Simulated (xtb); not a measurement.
# Si3NH8Br (SMILES [SiH3]N([SiH3])[SiH2]Br) at GFN2-xTB

What is the vertical ionisation energy of Si3NH8Br at GFN2-xTB? 

The calculation is run with xtb 6.7.1.

16 further runs of the same task are left out: 16 set aside as unsound or not needed.

### 1 The system as given

The species is Si3NH8Br (13 atoms), meant as a singlet with charge 0. As SMILES, `[SiH3]N([SiH3])[SiH2]Br`. The shape is that of a GFN2-xTB optimisation. This is one conformer, not always the lowest.

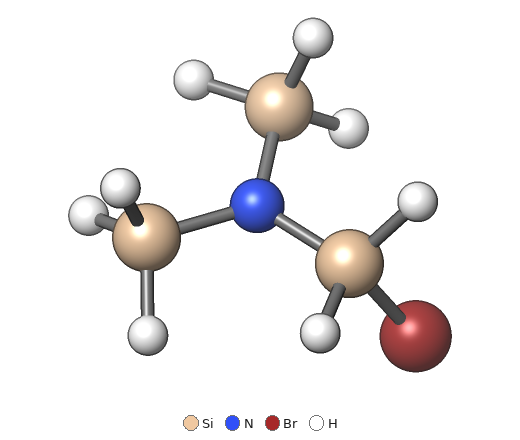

The structure, seen from a chosen angle (silicon light orange, nitrogen blue, bromine red, hydrogen white).

### 2 Energy and forces at GFN2-xTB

Input file mol.xyz:

```xyz
13

Si    -1.60696    -0.65183    -0.09949
N      0.03400    -0.04805    -0.01923
Si     1.40477    -1.08160    -0.34212
Si     0.25811     1.55661     0.57081
Br    -0.35698     2.96175    -1.00807
H     -2.42270     0.35139    -0.78095
H     -1.55701    -1.90626    -0.83511
H     -2.07823    -0.84001     1.27593
H      1.72584    -1.81192     0.88685
H      2.51646    -0.21400    -0.72760
H      1.02862    -1.97163    -1.43277
H     -0.61016     1.83510     1.70192
H      1.66423     1.82044     0.80983
```

On the command line:

```
$ xtb --gfn 2 --grad --json --uhf 0 -- mol.xyz > run.log 2> xtb.err
```

Log, cut to the lines that bear on the results:

```text
* xtb version 6.7.1
[...]
          :  # basis functions                  52          :
[...]
          :  # electrons                        32          :
[...]
          :  Hamiltonian                  GFN2-xTB          :
[...]
          :  net charge                          0          :
          :  unpaired electrons                  0          :
[...]
   *** convergence criteria satisfied after 15 iterations ***
[...]
         ::                     SUMMARY                     ::
         :::::::::::::::::::::::::::::::::::::::::::::::::::::
         :: total energy             -16.406640834441 Eh    ::
         :: gradient norm              0.000805655736 Eh/a0 ::
         :: HOMO-LUMO gap              4.688335694258 eV    ::
         ::.................................................::
         :: SCC energy               -16.534063626381 Eh    ::
         :: -> isotropic ES            0.063589521047 Eh    ::
         :: -> anisotropic ES         -0.010917132055 Eh    ::
         :: -> anisotropic XC         -0.025288164945 Eh    ::
         :: -> dispersion             -0.013434345414 Eh    ::
         :: repulsion energy           0.127422791940 Eh    ::
         :: add. restraining           0.000000000000 Eh    ::
         :: total charge               0.000000000000 e     ::
         :::::::::::::::::::::::::::::::::::::::::::::::::::::
[...]
        16        2.0000           -0.3957933             -10.7701 (HOMO)
        17                         -0.2235001              -6.0817 (LUMO)
[...]
     #   Z          covCN         q      C6AA      α(0)
     1  14 Si       3.941     0.526    96.075    18.745
     2   7 N        2.460    -0.542    34.724     8.751
     3  14 Si       3.888     0.522    96.196    18.758
     4  14 Si       3.888     0.560    95.283    18.669
     5  35 Br       0.830    -0.196   190.215    22.236
     6   1 H        0.919    -0.095     5.385     3.629
     7   1 H        0.920    -0.113     6.055     3.848
     8   1 H        0.918    -0.115     6.119     3.869
     9   1 H        0.918    -0.112     5.988     3.827
    10   1 H        0.919    -0.111     5.962     3.819
    11   1 H        0.920    -0.105     5.739     3.747
    12   1 H        0.921    -0.109     5.896     3.798
    13   1 H        0.922    -0.112     6.004     3.832
[...]
     #   Z sym  total        # sym  WBO       # sym  WBO       # sym  WBO
 ---------------------------------------------------------------------------
     1  14 Si   3.646 --     2 N    0.984     6 H    0.894     7 H    0.890
                             8 H    0.888
     2   7 N    3.275 --     4 Si   1.033     3 Si   0.990     1 Si   0.984
     3  14 Si   3.662 --     2 N    0.990    10 H    0.892    11 H    0.891
                             9 H    0.888
     4  14 Si   3.878 --     5 Br   1.112     2 N    1.033    13 H    0.875
                            12 H    0.874
     5  35 Br   1.226 --     4 Si   1.112
     6   1 H    0.991 --     1 Si   0.894
     7   1 H    0.987 --     1 Si   0.890
     8   1 H    0.987 --     1 Si   0.888
     9   1 H    0.987 --     3 Si   0.888
    10   1 H    0.988 --     3 Si   0.892
[...]
molecular dipole:
                 x           y           z       tot (Debye)
 q only:        0.057      -0.532       0.329
   full:        0.533      -1.907       1.595       6.464
molecular quadrupole (traceless):
[...]
          | TOTAL ENERGY              -16.406640834441 Eh   |
          | GRADIENT NORM               0.000805655736 Eh/α |
          | HOMO-LUMO GAP               4.688335694258 eV   |
           -------------------------------------------------
[...]
```

Standard error:

```text
normal termination of xtb
```

Run time: 0.05 s. Hardware: 1 thread of Intel Xeon 6975P-C (Granite Rapids), shared host.

### 3 The doublet cation, same level

Input file .CHRG:

```
1
```

Input file .UHF:

```
1
```

Input file coord:

```
$coord angs
    -1.6069600    -0.6518300    -0.0994900  Si
     0.0340000    -0.0480500    -0.0192300  N
     1.4047700    -1.0816000    -0.3421200  Si
     0.2581100     1.5566100     0.5708100  Si
    -0.3569800     2.9617500    -1.0080700  Br
    -2.4227000     0.3513900    -0.7809500  H
    -1.5570100    -1.9062600    -0.8351100  H
    -2.0782300    -0.8400100     1.2759300  H
     1.7258400    -1.8119200     0.8868500  H
     2.5164600    -0.2140000    -0.7276000  H
     1.0286200    -1.9716300    -1.4327700  H
    -0.6101600     1.8351000     1.7019200  H
     1.6642300     1.8204400     0.8098300  H
$end
```

On the command line:

```
$ xtb coord --grad --gfn 2 > out.txt 2> xtb.err
```

Log, cut to the lines that bear on the results:

```text
* xtb version 6.7.1
[...]
          :  # basis functions                  52          :
[...]
          :  # electrons                        31          :
[...]
          :  Hamiltonian                  GFN2-xTB          :
[...]
          :  net charge                          1          :
          :  unpaired electrons                  1          :
[...]
   *** convergence criteria satisfied after 24 iterations ***
[...]
         ::                     SUMMARY                     ::
         :::::::::::::::::::::::::::::::::::::::::::::::::::::
         :: total energy             -15.910344650556 Eh    ::
         :: gradient norm              0.040170739533 Eh/a0 ::
         :: HOMO-LUMO gap              5.141979577531 eV    ::
         ::.................................................::
         :: SCC energy               -16.037767442496 Eh    ::
         :: -> isotropic ES            0.133016453075 Eh    ::
         :: -> anisotropic ES         -0.003740674972 Eh    ::
         :: -> anisotropic XC         -0.008270006332 Eh    ::
         :: -> dispersion             -0.010971827203 Eh    ::
         :: repulsion energy           0.127422791940 Eh    ::
         :: add. restraining           0.000000000000 Eh    ::
         :: total charge               1.000000000000 e     ::
         :::::::::::::::::::::::::::::::::::::::::::::::::::::
[...]
        16        1.1631           -0.5863686             -15.9559 (HOMO)
        17                         -0.3974043             -10.8139 (LUMO)
[...]
molecular dipole:
                 x           y           z       tot (Debye)
 q only:       -0.002      -0.271       0.317
   full:        0.287      -0.896       1.100       3.680
molecular quadrupole (traceless):
[...]
          | TOTAL ENERGY              -15.910344650556 Eh   |
          | GRADIENT NORM               0.040170739533 Eh/α |
          | HOMO-LUMO GAP               5.141979577531 eV   |
           -------------------------------------------------
[...]
```

Standard error:

```text
normal termination of xtb
```

Run time: 0.046 s. Hardware: 1 thread of Intel Xeon 6975P-C (Granite Rapids), shared host.

### 4 Summary of results

At GFN2-xTB:

| quantity | value |
| --- | --- |
| singlet Si3NH8Br: total energy | -16.40664 Eh |
| singlet Si3NH8Br: dipole moment | 6.46 D |
| singlet Si3NH8Br: HOMO energy | -10.77 eV |
| singlet Si3NH8Br: LUMO energy | -6.08 eV |
| singlet Si3NH8Br: HOMO–LUMO gap | 4.69 eV |
| singlet Si3NH8Br: dispersion energy | -35.27 kJ/mol |
| singlet Si3NH8Br: largest force on an atom | 0.024 eV/Å |
| singlet Si3NH8Br: mean polarisability (D4 model) | 117.5 bohr³ |
| doublet cation: total energy | -15.91034 Eh |
| doublet cation: HOMO energy (partly filled) | -15.96 eV |
| doublet cation: LUMO energy | -10.81 eV |
| doublet cation: dispersion energy | -28.81 kJ/mol |
| doublet cation: largest force on an atom | 1.297 eV/Å |
| doublet cation: mean polarisability (D4 model) | 109.6 bohr³ |
| vertical ionisation energy (to the doublet cation) | 13.505 eV |

**Reading.** The vertical ionisation energy comes to 13.50 eV (311 kcal/mol). xTB total energies overstate such differences by several eV unless an empirical shift is taken off; none is applied here.
